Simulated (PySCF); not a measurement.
Input

```
{"job": {"kind": "uv", "xc": "CAM-B3LYP", "basis": "def2-SVPD", "nstates": 8, "ntriplets": 3}, "charge": 0, "multiplicity": 1}
C     -0.811242     1.922338     0.208164
O      0.039746     0.875991    -0.188390
C     -0.288808    -0.427005     0.077930
C      0.668063    -1.322082    -0.144609
Ge     2.350974    -0.597516    -0.758143
C     -1.681436    -0.739543     0.556955
F     -1.820509    -2.078373     0.795128
H     -0.315748     2.837071    -0.113163
H     -1.792589     1.859113    -0.271912
H     -0.938444     1.951990     1.294917
H      0.474014    -2.368863     0.006145
H      2.198619     0.099296    -2.067979
H      2.895042     0.386487     0.221957
H      3.359607    -1.688978    -0.928274
H     -1.912799    -0.227048     1.499758
H     -2.432090    -0.473935    -0.199896
```

Run with:

```sh
OMP_NUM_THREADS=1 python probes_run.py task.json out
```

Geometry: GFN2-xTB.

Computed with CAM-B3LYP/def2-SVPD, SCF density, gas phase in PySCF.

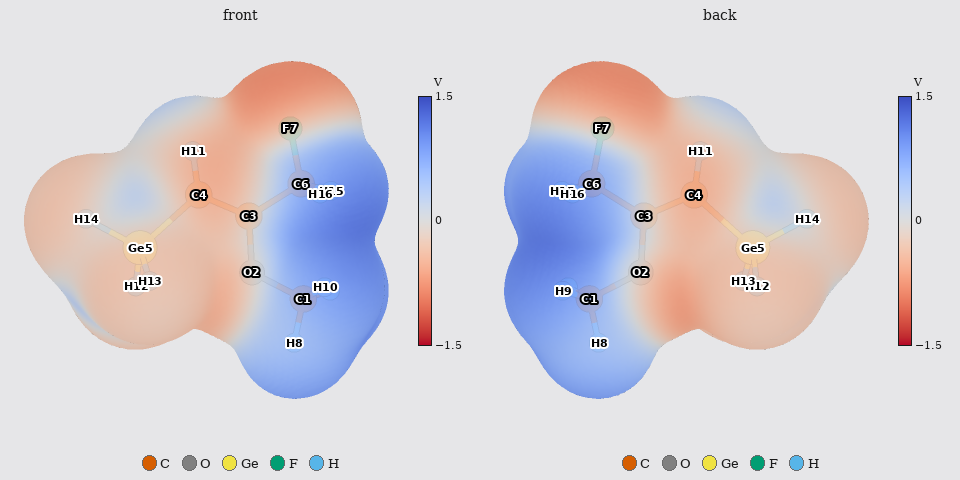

C4H9FGeO (SMILES CO/C(=[CH]\[GeH3])CF). The molecular electrostatic potential painted on the density surface at 0.001 e/bohr³, seen from the front and from behind; red is negative and blue positive.

### Describe the electrostatic potential map.

The most negative region (about −0.8 V) lies over F7, the most positive (about +1.2 V) over H9, H10, H15 and H16.

### What dipole moment does the calculation give?

Its dipole moment is 3.35 D.

Run time: the TDDFT CAM-B3LYP/def2-SVPD run behind this (16 atoms in its input) took 3.2 min of wall time on one thread of Intel Xeon at 2.5 GHz, with a peak memory of 1.1 GiB. The host was shared with other jobs.
